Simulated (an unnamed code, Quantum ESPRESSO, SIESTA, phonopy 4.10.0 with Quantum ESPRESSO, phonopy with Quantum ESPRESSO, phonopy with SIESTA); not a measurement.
## MgPbS3 (Pm-3m): converging finite-displacement phonons

Aim: how the phonons of MgPbS3 (Pm-3m) from displaced cells move with one setting, and at what cost.

Calculated with Quantum ESPRESSO 7.5; DFT LDA, plane waves, GBRV ultrasoft pseudopotentials (first level).

The structure was built from a prototype and need not be the compound's stable phase.

## 1. The starting structure

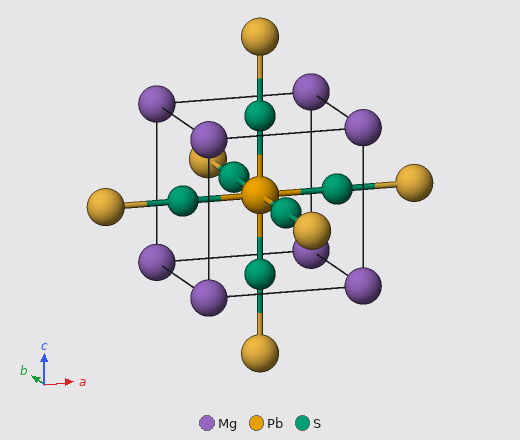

The cell as given, slightly off an axis (magnesium purple, lead orange, sulfur teal). Some periodic images of atoms are drawn too.

## 2. A first look

A cheap run with smearing and empty bands tells whether the crystal has a gap, which sets the smearing width and the k meshes later on.

This step: DFT LDA, scalar-relativistic, plane waves, PAW; PAW set soft_1 (unnamed code).

The input, input.yaml:

```yaml
crystal:
  lattice:
    - [5.1254, 0.0, 0.0]
    - [0.0, 5.1254, 0.0]
    - [0.0, 0.0, 5.1254]
  atoms:
    - { symbol: Mg, position: [0.0, 0.0, 0.0] }
    - { symbol: Pb, position: [0.5, 0.5, 0.5] }
    - { symbol: S, position: [0.5, 0.5, 0.0] }
    - { symbol: S, position: [0.5, 0.0, 0.5] }
    - { symbol: S, position: [0.0, 0.5, 0.5] }
kpoints:
  mp_grid: { grid: [4, 4, 4] }
hamiltonian:
  xc: lda
  pseudopotentials: { kind: paw, paw: { folder: soft_1 }, xc_functional: pbe }
scf:
  occupations: { method: gaussian, width: 0.1 }
output:
  forces: true
  stress: true
  eigenvalues: true
```

On the command line:

```console
dft run input.yaml --threads 4 --pin off --max-ram 9216MiB --backend cpu --events-out ev --progress --plain --runs-dir out
```

Numbers of over 12 decimals in the logs are rounded to 6 here.

Log:

```text
Engine: dft, x86_64-unknown-linux-gnu
Pseudopotentials: kind: paw
Pseudopotential: Mg, paw, valence charge 10, recommended cutoff 420 eV (normal), soft_1/Mg.paw
Pseudopotential: Pb, paw, valence charge 14, recommended cutoff 420 eV (normal), soft_1/Pb.paw
Pseudopotential: S, paw, valence charge 6, recommended cutoff 420 eV (normal), soft_1/S.paw
Functional definition: SPW92
  exchange = slater_x
  correlation = pw_c
Crystal: 5 atoms, lattice volume = 134.643 Å³
Basis set: ecut = 420 eV, 2601 PW (Γ)
Bands: 26, of which v1, the nominal top of the filled ones, is band 21 counted from 1 (20 counted from 0)
Symmetry: 48 space group operations
Space group: Pm-3m (ITA 221), of the structure as read, at distance tolerance 5.1e-5 Å
k-points: 10 of 64
Non-local potential: Mg, projectors of the file, l = 0: 3, l = 1: 2, l = 2: 1
Non-local potential: Pb, projectors of the file, l = 0: 2, l = 1: 2, l = 2: 2, l = 3: 1
[...]
--- Forces (eV/Å), atoms counted from 1 ---
  atom   1  Mg    -0.00000000    -0.00000000     0.00000000
  atom   2  Pb     0.00000000    -0.00000000     0.00000000
  atom   3  S     -0.00000000     0.00000000     0.00000000
  atom   4  S     -0.00000000    -0.00000000    -0.00000000
  atom   5  S      0.00000000     0.00000000     0.00000000
  max |Σ_I F_I| component: 5.43e-29 eV/Å
--- Stress (GPa, compression-positive) ---
       -2.107044       0.000000       0.000000
        0.000000      -2.107044       0.000000
        0.000000       0.000000      -2.107044
  P = ⅓ Tr σ = -2.1070 GPa (-21.070 kbar)
--- Band table (eV; the first three rows and the last of 10) ---
  k-point 0: bands = [... 17 lower, 3.6639, 3.6639, 3.6972, 3.6972, 3.6972, 4.1804, 9.9990, 9.9990, ... 1 higher]
  k-point 1: bands = [... 17 lower, 3.4041, 3.4041, 3.4963, 3.7149, 3.7149, 5.5291, 8.7956, 9.7480, ... 1 higher]
  k-point 2: bands = [... 17 lower, 3.1217, 3.3163, 3.7500, 3.7500, 5.7582, 5.8443, 7.8223, 9.4517, ... 1 higher]
  k-point 9: bands = [... 17 lower, 4.1740, 4.1863, 4.7329, 4.7329, 4.7329, 7.7151, 7.7151, 7.7151, ... 1 higher]
[key lines of the parts left out:]
SCF converged after 9 iterations
Free energy (F): -16112.955724 eV
Fermi energy:    4.251796 eV
```

Run time: 1.6 s. Hardware: 4 threads of AMD EPYC 9B14 (Zen 4), shared host; peak memory 0.44 GiB; 2.7 s of CPU time.

Numbers from this step:

| Property | Result |
| --- | --- |
| pressure | -2.107 GPa |
| volume per atom | 26.93 Å³ |
| gap on the k-mesh | 0 eV |

No gap opens on this mesh, so smearing is kept; the start stands at -2.1 GPa.

## 3. The level's own cell, Quantum ESPRESSO LDA

A level has its own equilibrium cell, which is sought here; levels that aren't relaxed below take the first one's cell. Plane waves with GBRV ultrasoft potentials: the basis doesn't move with the atoms and converges with the cutoff.

This step: DFT LDA, plane waves, GBRV ultrasoft pseudopotentials (Quantum ESPRESSO 7.5).

The input, relax.py:

```python
import os
import numpy as np
from ase.io import read, write
from ase.calculators.espresso import Espresso, EspressoProfile
from ase.constraints import FixSymmetry
from ase.optimize import BFGS
from ase.filters import FrechetCellFilter

def calculator(label):
    return Espresso(profile=EspressoProfile(command='mpirun -n 4 pw.x -nk 4', pseudo_dir=os.path.abspath('pseudo')), directory=label,
                    pseudopotentials={'Mg': 'Mg.upf', 'Pb': 'Pb.upf', 'S': 'S.upf'}, kpts=(8, 8, 8),
                    input_data=dict(ecutwfc=61.0, ecutrho=366.0, occupations='smearing', smearing='fd', degauss=0.00735, conv_thr=1e-10,
                                    mixing_beta=0.7, electron_maxstep=200, tprnfor=True, tstress=True))

atoms = read('POSCAR')
atoms.set_constraint(FixSymmetry(atoms, symprec=1e-3))
atoms.calc = calculator('relax')
opt = BFGS(FrechetCellFilter(atoms), trajectory='relax.traj')
if not opt.run(fmax=0.002, steps=80):
    raise RuntimeError('relaxation not converged')
print('cell', atoms.cell.cellpar().round(4), 'volume per atom', round(atoms.get_volume() / len(atoms), 4))
```

The input, POSCAR:

```
Mg Pb S 
 1.0000000000000000
     5.1254000000000000    0.0000000000000000    0.0000000000000000
     0.0000000000000000    5.1254000000000000    0.0000000000000000
     0.0000000000000000    0.0000000000000000    5.1254000000000000
 Mg  Pb  S  
   1   1   3
Direct
  0.0000000000000000  0.0000000000000000  0.0000000000000000
  0.4999999999999999  0.4999999999999999  0.4999999999999999
  0.4999999999999999  0.4999999999999999  0.0000000000000000
  0.4999999999999999  0.0000000000000000  0.4999999999999999
  0.0000000000000000  0.4999999999999999  0.4999999999999999
```

On the command line:

```console
python relax.py
```

Log:

```text
[clock times left out]
Step          Energy          fmax
BFGS:    0    -4915.233400        0.456862
BFGS:    1    -4915.241977        0.427617
BFGS:    2    -4915.297922        0.042445
BFGS:    3    -4915.298554        0.003320
BFGS:    4    -4915.298556        0.000000
cell [ 5.03  5.03  5.03 90.   90.   90.  ] volume per atom 25.4524
```

Relaxation path:

```
step  energy less that of the first step (eV)  volume (Å³)
   1                                   0.0000       134.64
   2                                  -0.0086       134.12
   3                                  -0.0645       126.65
   4                                  -0.0652       127.31
   5                                  -0.0652       127.26
```

```
conventional cell, symmetrised  before  after  change
                         a (Å)   5.125  5.030  -1.9 %
                         b (Å)   5.125  5.030  -1.9 %
                         c (Å)   5.125  5.030  -1.9 %
              volume (Å³/atom)   26.93  25.45  -5.5 %
```

The relaxed structure:

```cif
data_structure
_symmetry_space_group_name_H-M 'P 1'
_symmetry_Int_Tables_number 1
_cell_length_a 5.0300
_cell_length_b 5.0300
_cell_length_c 5.0300
_cell_angle_alpha 90.000
_cell_angle_beta 90.000
_cell_angle_gamma 90.000
_cell_volume 127.26
loop_
_atom_site_label
_atom_site_type_symbol
_atom_site_fract_x
_atom_site_fract_y
_atom_site_fract_z
_atom_site_occupancy
Mg1 Mg 0.00000 0.00000 0.00000 1
Pb2 Pb 0.50000 0.50000 0.50000 1
S3 S 0.50000 0.50000 0.00000 1
S4 S 0.50000 0.00000 0.50000 1
S5 S 0.00000 0.50000 0.50000 1
```

Worked out from the results:

- volume per atom: 25.45 Å³

The cutoff is raised for this step, since the stress converges more slowly than the forces and a low one would shrink the cell.

## 4. Displaced cells, Quantum ESPRESSO LDA (own cell)

At the zone centre all cells move alike, so single atoms of the unit cell are moved, by 0.02 Å along the few directions that symmetry leaves unlike. A plane-wave run of another program serves as the yardstick of the series.

The input, forces.py:

```python
import os
import numpy as np
from ase.io import read, write
from ase.calculators.espresso import Espresso, EspressoProfile
from glob import glob

def calculator(label):
    return Espresso(profile=EspressoProfile(command='mpirun -n 4 pw.x -nk 4', pseudo_dir=os.path.abspath('pseudo')), directory=label,
                    pseudopotentials={'Mg': 'Mg.upf', 'Pb': 'Pb.upf', 'S': 'S.upf'}, kpts=(8, 8, 8),
                    input_data=dict(ecutwfc=45.0, ecutrho=270.0, occupations='smearing', smearing='fd', degauss=0.00735, conv_thr=1e-10,
                                    mixing_beta=0.7, electron_maxstep=200, tprnfor=True, tstress=False))

forces = []
for name in sorted(glob('POSCAR-*')):
    atoms = read(name, format='vasp')
    atoms.calc = calculator(name.replace('POSCAR', 'disp'))
    forces.append(atoms.get_forces())
    print(name, 'energy', round(atoms.get_potential_energy(), 6), 'eV  largest force', round(float(abs(forces[-1]).max()), 5), 'eV/A', flush=True)
np.save('forces.npy', np.array(forces))
```

The input, POSCAR:

```
Mg Pb S 
 1.0000000000000000
     5.0299794999999987    0.0000000000000000    0.0000000000000000
     0.0000000000000000    5.0299794999999987    0.0000000000000000
     0.0000000000000000    0.0000000000000000    5.0299794999999987
 Mg  Pb  S  
   1   1   3
Direct
  0.0000000000000000  0.0000000000000000  0.0000000000000000
  0.5000000000000000  0.5000000000000000  0.5000000000000000
  0.5000000000000000  0.5000000000000000  0.0000000000000000
  0.5000000000000000  0.0000000000000000  0.5000000000000000
  0.0000000000000000  0.5000000000000000  0.5000000000000000
```

The input, displace.py:

```python
import phonopy
from phonopy.interface.calculator import read_crystal_structure, write_supercells_with_displacements

cell, info = read_crystal_structure('POSCAR', interface_mode='vasp')
ph = phonopy.Phonopy(cell, supercell_matrix=[1, 1, 1], primitive_matrix='P')
ph.generate_displacements(distance=0.02)
write_supercells_with_displacements('vasp', ph.supercell, ph.supercells_with_displacements)
ph.save('phonopy_disp.yaml')
print(len(ph.supercells_with_displacements), 'displaced supercells of', len(ph.supercell), 'atoms')
```

On the command line:

```console
python displace.py
python forces.py
```

Log:

```text
POSCAR-001 energy -4915.292085 eV  largest force 0.04711 eV/A
POSCAR-002 energy -4915.290022 eV  largest force 0.22014 eV/A
POSCAR-003 energy -4915.290452 eV  largest force 0.2012 eV/A
```

The largest force components lie between 0.047 and 0.22 eV/Å. The forces are taken at 45 Ry, well under the cutoff of the relaxation, so they carry a larger basis error.

## 5. Force constants by phonopy, Quantum ESPRESSO LDA (own cell)

Forces over shifts give the constants, symmetry fills in the rest, and the drift of the forces is removed so that the acoustic modes vanish at Γ.

The input, phonons.py:

```python
import numpy as np
import phonopy

ph = phonopy.load('phonopy_disp.yaml', produce_fc=False, is_nac=False)
f = np.load('forces.npy')
ph.forces = f - f.mean(axis=1, keepdims=True)
ph.produce_force_constants()
ph.symmetrize_force_constants()
ph.run_qpoints([[0, 0, 0]])
print('THz', np.round(ph.qpoints.frequencies[0], 3))
ph.set_irreps([0, 0, 0], degeneracy_tolerance=0.05)
ph.show_irreps()
```

On the command line:

```console
python phonons.py
```

Log:

```text
THz [-5.997 -5.997 -5.997 -5.508 -5.508 -5.508 -0.497 -0.497 -0.497 -0.
 -0.     0.    10.995 10.995 10.995]

-------------------------------
  Irreducible representations
-------------------------------
q-point: [0. 0. 0.]
Point group: m-3m
Point group at q-point: m-3m

Original rotation matrices:

     1         2         3         4         5         6
 --------  --------  --------  --------  --------  --------
  1  0  0  -1  0  0   0 -1  0   0  1  0  -1  0  0   1  0  0
  0  1  0   0 -1  0   1  0  0  -1  0  0   0 -1  0   0  1  0
  0  0  1   0  0 -1   0  0  1   0  0 -1   0  0  1   0  0 -1

     7         8         9        10        11        12
 --------  --------  --------  --------  --------  --------
  0  1  0   0 -1  0   1  0  0  -1  0  0   0 -1  0   0  1  0
 -1  0  0   1  0  0   0 -1  0   0  1  0  -1  0  0   1  0  0
  0  0  1   0  0 -1   0  0 -1   0  0  1   0  0 -1   0  0  1

    13        14        15        16        17        18
 --------  --------  --------  --------  --------  --------
 -1  0  0   1  0  0   0  1  0   0 -1  0   0  0  1   0  0 -1
  0  1  0   0 -1  0   1  0  0  -1  0  0   1  0  0  -1  0  0
  0  0 -1   0  0  1   0  0 -1   0  0  1   0  1  0   0 -1  0

    19        20        21        22        23        24
 --------  --------  --------  --------  --------  --------
  0  0  1   0  0 -1   0  0  1   0  0 -1   0  0  1   0  0 -1
  0 -1  0   0  1  0  -1  0  0   1  0  0   0  1  0   0 -1  0
  1  0  0  -1  0  0   0 -1  0   0  1  0  -1  0  0   1  0  0

    25        26        27        28        29        30
 --------  --------  --------  --------  --------  --------
  0  0 -1   0  0  1   0  0 -1   0  0  1   0  0 -1   0  0  1
  1  0  0  -1  0  0   0 -1  0   0  1  0  -1  0  0   1  0  0
  0 -1  0   0  1  0  -1  0  0   1  0  0   0  1  0   0 -1  0

    31        32        33        34        35        36
 --------  --------  --------  --------  --------  --------
  0  0 -1   0  0  1   0  1  0   0 -1  0   1  0  0  -1  0  0
[...]
37        38        39        40        41        42
 --------  --------  --------  --------  --------  --------
[...]
43        44        45        46        47        48
 --------  --------  --------  --------  --------  --------
[...]
Transformation matrix:

 1.000  0.000  0.000
 0.000  1.000  0.000
 0.000  0.000  1.000

Rotation matrices after transformation matrix:

     E         i        C4        S4       C4^2       sgh
 --------  --------  --------  --------  --------  --------
[...]
C4        S4       C4^2       sgh       C2        sgd
 --------  --------  --------  --------  --------  --------
[...]
C4^2       sgh       C2        sgd       C3        S6
 --------  --------  --------  --------  --------  --------
[...]
C2        sgd       C3        S6        C4        S4
 --------  --------  --------  --------  --------  --------
[...]
C3        S6        C2        sgd       C3        S6
 --------  --------  --------  --------  --------  --------
[...]
C4        S4        C3        S6        C4        S4
 --------  --------  --------  --------  --------  --------
[...]
0  1  0   0 -1  0   0  0  1   0  0 -1   0  0  1   0  0 -1
  1  0  0  -1  0  0   1  0  0  -1  0  0   0 -1  0   0  1  0

    C3        S6        C2        sgd       C3        S6
 --------  --------  --------  --------  --------  --------
  0 -1  0   0  1  0  -1  0  0   1  0  0   0 -1  0   0  1  0
  0  0  1   0  0 -1   0  0  1   0  0 -1   0  0 -1   0  0  1
 -1  0  0   1  0  0   0  1  0   0 -1  0   1  0  0  -1  0  0

    C2        sgd       C3        S6        C4        S4
 --------  --------  --------  --------  --------  --------
 -1  0  0   1  0  0   0  1  0   0 -1  0   1  0  0  -1  0  0
  0  0 -1   0  0  1   0  0 -1   0  0  1   0  0 -1   0  0  1
  0 -1  0   0  1  0  -1  0  0   1  0  0   0  1  0   0 -1  0

Character table:

  1 (  -5.997): T1u
    ( 3,   0.0) ( 3, 180.0) ( 1,   0.0) ( 1, 180.0) ( 1, 180.0) ( 1,   0.0)
    ( 1,   0.0) ( 1, 180.0) ( 1, 180.0) ( 1,   0.0) ( 1, 180.0) ( 1,   0.0)
    ( 1, 180.0) ( 1,   0.0) ( 1, 180.0) ( 1,   0.0) ( 0,   0.0) ( 0,   0.0)
    ( 1, 180.0) ( 1,   0.0) ( 0,   0.0) ( 0,   0.0) ( 1,   0.0) ( 1, 180.0)
    ( 0,   0.0) ( 0,   0.0) ( 1, 180.0) ( 1,   0.0) ( 0,   0.0) ( 0,   0.0)
    ( 1,   0.0) ( 1, 180.0) ( 0,   0.0) ( 0,   0.0) ( 1,   0.0) ( 1, 180.0)
    ( 0,   0.0) ( 0,   0.0) ( 1, 180.0) ( 1,   0.0) ( 0,   0.0) ( 0,   0.0)
    ( 1, 180.0) ( 1,   0.0) ( 0,   0.0) ( 0,   0.0) ( 1,   0.0) ( 1, 180.0)

  4 (  -5.508): T2u
    ( 3,   0.0) ( 3, 180.0) ( 1, 180.0) ( 1,   0.0) ( 1, 180.0) ( 1,   0.0)
    ( 1, 180.0) ( 1,   0.0) ( 1, 180.0) ( 1,   0.0) ( 1,   0.0) ( 1, 180.0)
    ( 1, 180.0) ( 1,   0.0) ( 1,   0.0) ( 1, 180.0) ( 0,   0.0) ( 0,   0.0)
    ( 1,   0.0) ( 1, 180.0) ( 0,   0.0) ( 0,   0.0) ( 1, 180.0) ( 1,   0.0)
    ( 0,   0.0) ( 0,   0.0) ( 1,   0.0) ( 1, 180.0) ( 0,   0.0) ( 0,   0.0)
    ( 1, 180.0) ( 1,   0.0) ( 0,   0.0) ( 0,   0.0) ( 1, 180.0) ( 1,   0.0)
    ( 0,   0.0) ( 0,   0.0) ( 1,   0.0) ( 1, 180.0) ( 0,   0.0) ( 0,   0.0)
    ( 1,   0.0) ( 1, 180.0) ( 0,   0.0) ( 0,   0.0) ( 1, 180.0) ( 1,   0.0)

  7 (  -0.497): T1u
[...]
10 (  -0.000): T1u
[...]
13 (  10.995): T1u
    ( 3,   0.0) ( 3, 180.0) ( 1,   0.0) ( 1, 180.0) ( 1, 180.0) ( 1,   0.0)
    ( 1,   0.0) ( 1, 180.0) ( 1, 180.0) ( 1,   0.0) ( 1, 180.0) ( 1,   0.0)
    ( 1, 180.0) ( 1,   0.0) ( 1, 180.0) ( 1,   0.0) ( 0,   0.0) ( 0,   0.0)
    ( 1, 180.0) ( 1,   0.0) ( 0,   0.0) ( 0,   0.0) ( 1,   0.0) ( 1, 180.0)
    ( 0,   0.0) ( 0,   0.0) ( 1, 180.0) ( 1,   0.0) ( 0,   0.0) ( 0,   0.0)
    ( 1,   0.0) ( 1, 180.0) ( 0,   0.0) ( 0,   0.0) ( 1,   0.0) ( 1, 180.0)
    ( 0,   0.0) ( 0,   0.0) ( 1, 180.0) ( 1,   0.0) ( 0,   0.0) ( 0,   0.0)
    ( 1, 180.0) ( 1,   0.0) ( 0,   0.0) ( 0,   0.0) ( 1,   0.0) ( 1, 180.0)
```

Numbers from this step:

```yaml
highest_optical_zone_centre_mode_no_lo_to_term: 366.8 cm⁻¹
lowest_optical_zone_centre_mode: -200.0 cm⁻¹
```

No LO-TO term; unit eigenvectors of the mass-weighted matrix. The modes at Γ (shares of kinetic energy by element, %) (negative means imaginary):

```
mode  frequency (cm⁻¹)  symmetry  Mg %  Pb %  S %
   1            -200.0       T1u    66     0   34
   2            -200.0       T1u    66     0   34
   3            -200.0       T1u    66     0   34
   4            -183.7       T2u     0     0  100
   5            -183.7       T2u     0     0  100
   6            -183.7       T2u     0     0  100
   7             -16.6       T1u    27    28   45
   8             -16.6       T1u    27    28   45
   9             -16.6       T1u    27    28   45
  10               0.0       T1u     7    63   29
  11               0.0       T1u     7    63   29
  12               0.0       T1u     7    63   29
  13             366.8       T1u     0     8   92
  14             366.8       T1u     0     8   92
  15             366.8       T1u     0     8   92
```

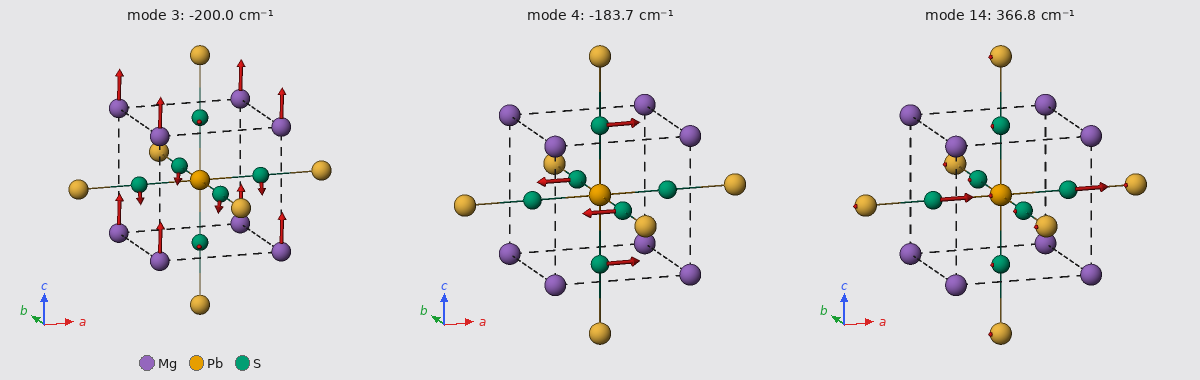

Displacement patterns of modes 3, 4 and 14 at Γ; arrows are exaggerated. Some periodic images of atoms are drawn too.

The lowest optical mode at Γ is imaginary, 200i cm⁻¹.

## 6. Displaced cells, smearing 0.1 eV

Smearing blurs the Fermi surface: a wide one hides anomalies, a narrow one needs more k-points. Strictly confined atomic orbitals (DZP) keep the basis small; forces then carry an error of the basis and a ripple from the real-space grid.

This step: DFT LDA, numerical atomic orbitals (DZP), PseudoDojo norm-conserving pseudopotentials converted to PSML (SIESTA 5.4.2).

The input, forces.py:

```python
import os
import numpy as np
from ase.io import read, write
from ase.units import Rydberg
from ase.calculators.siesta import Siesta
from ase.calculators.siesta.parameters import Species
from glob import glob

def calculator(label):
    return Siesta(label='siesta', directory=label, command='mpirun -n 4 siesta < PREFIX.fdf > PREFIX.out', xc='PW92', basis_set='DZP',
                  energy_shift=0.002 * Rydberg, mesh_cutoff=800 * Rydberg, spin='non-polarized', pseudo_path=os.path.abspath('pseudo'), symlink_pseudos=True,
                  species=[Species(symbol=e, basis_set='DZP', pseudopotential=e + '.psml') for e in ['Mg', 'Pb', 'S']],
                  fdf_arguments={'kgrid.MonkhorstPack': ['8 0 0 0.0', '0 8 0 0.0', '0 0 8 0.0'], 'SCF.DM.Tolerance': 1e-6, 'MaxSCFIterations': 200, 'SCF.MustConverge': True,
                                 'ElectronicTemperature': '0.1 eV', 'SCF.Mixer.Weight': 0.2, 'SCF.Mixer.History': 8, 'Diag.ParallelOverK': True,
                                 'Grid.CellSampling': ['0.5 0.5 0.0', '0.5 0.0 0.5', '0.0 0.5 0.5']})

forces = []
for name in sorted(glob('POSCAR-*')):
    atoms = read(name, format='vasp')
    atoms.calc = calculator(name.replace('POSCAR', 'disp'))
    forces.append(atoms.get_forces())
    print(name, 'energy', round(atoms.get_potential_energy(), 6), 'eV  largest force', round(float(abs(forces[-1]).max()), 5), 'eV/A', flush=True)
np.save('forces.npy', np.array(forces))
```

POSCAR is that of step 4.

displace.py is that of step 4.

On the command line:

```console
python displace.py
python forces.py
```

Log:

```text
POSCAR-001 energy -4424.782477 eV  largest force 0.03711 eV/A
POSCAR-002 energy -4424.780246 eV  largest force 0.25563 eV/A
POSCAR-003 energy -4424.780795 eV  largest force 0.22928 eV/A
```

The largest force components lie between 0.037 and 0.26 eV/Å.

(Part 1 of 3 ends here.)

[Host names and launcher messages were left out of these logs when they were recorded.]

[Logs are printed without paths, hosts, clocks, repeated set-up lines and the standing remarks that a program may print on its own settings, such as how far it seeks lower states.]

[Hosts, paths, dates, database ids (printed as entryN), source tags and the programs' standing remarks are cut or masked in the printed files.]
